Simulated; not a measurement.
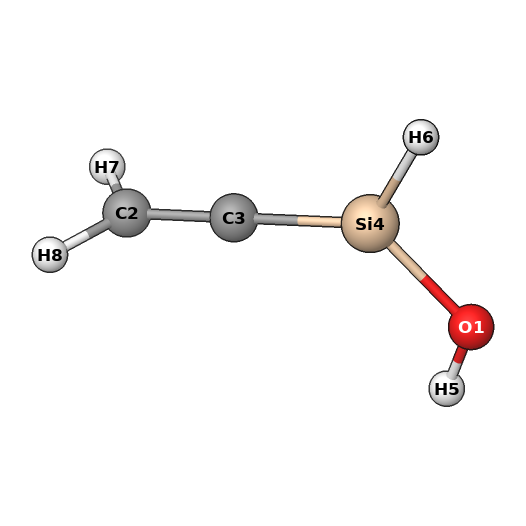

The atoms are numbered. The computed structure is the end point of a PBE-D4/def2-SVP optimisation. No frequency run is at hand to confirm it as a minimum.

Give these bond angles: Si4–O1–H5, C3–C2–H7, H7–C2–H8, C2–C3–Si4, O1–Si4–C3, O1–Si4–H6, C3–Si4–H6.

```tsv
angle	degrees
Si4–O1–H5	114.9
C3–C2–H7	122.6
H7–C2–H8	114.8
C2–C3–Si4	179.7
O1–Si4–C3	126.2
O1–Si4–H6	108.0
C3–Si4–H6	125.8
```

Timing: the run behind this (8 atoms in its input) took 9 s on 2 threads of Arm Neoverse V2. The host was shared, so the time is rough. The program was a development build.
